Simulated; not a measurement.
System: the Am⁴⁰⁺ ion, configuration [Xe] 6s1 (high spin). Method: scalar-relativistic Kohn-Sham, BLYP, spin-polarised, spherical densities, finite nucleus; computed with the in-house radial solver.

Wanted: the electron density ρ(r) on a logarithmic scale.

The density falls from 3.2×10⁶ electrons/bohr³ at the inner end (r = 0.00053 bohr) to 0.001 at r = 1.54 bohr, a common measure of the size of an atom or ion. The highest occupied orbital, 6s up (⟨r⟩ = 0.836 bohr, −1003 eV), is also the most diffuse and sets the fall-off far out: over the last part drawn ln ρ falls by 12 per bohr, against 2√(−2ε) = 17 for the pure exponential. The steps in the slope mark the shells; the radial density has its minima at 0.016, 0.071 and 0.20 bohr.

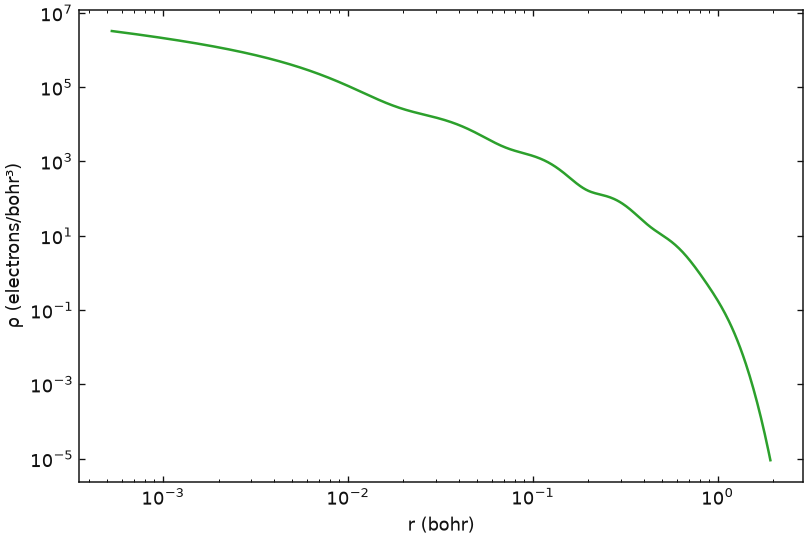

Run time: the run behind this needed 0.26 s on one thread (processor not recorded).
